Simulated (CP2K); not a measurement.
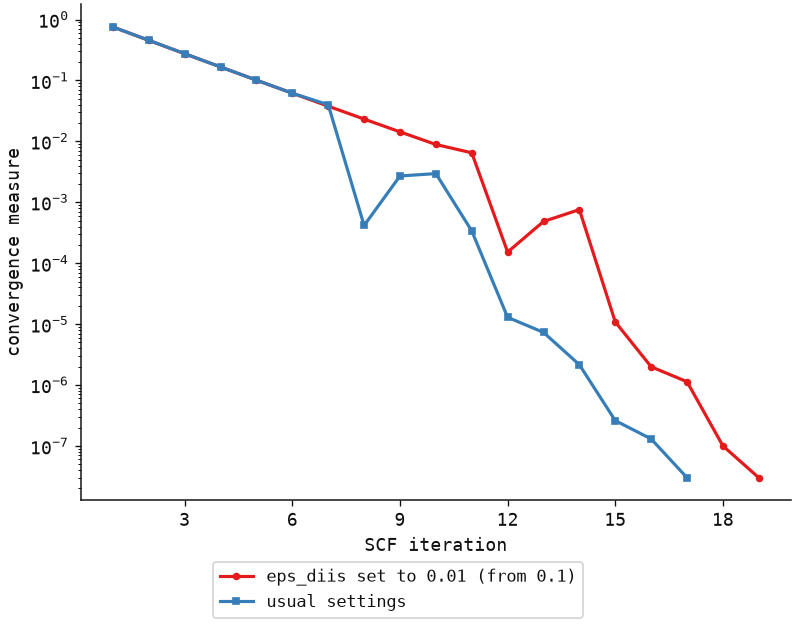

Two SCF runs that differ in one setting.
The run: C5H10 (SMILES CC=CCC), by RHF PM3 (CP2K 2026.2).

Which runs converged, and in how many iterations?

“usual settings” converged in 17 iterations. “eps_diis set to 0.01 (from 0.1)” converged in 19 iterations. CP2K mixes the density linearly, with weight alpha, until the error falls below EPS_DIIS, and only then turns to DIIS. That happens at step 7 with the usual settings and at step 11 in the changed run. Both end at the same energy within 1 meV.

Timing: of two timed runs behind this (inputs of 15 atoms), the shorter took 0.26 s of wall time and the longer 0.28 s, on one thread of Arm Neoverse V1. The hosts were shared with other jobs.
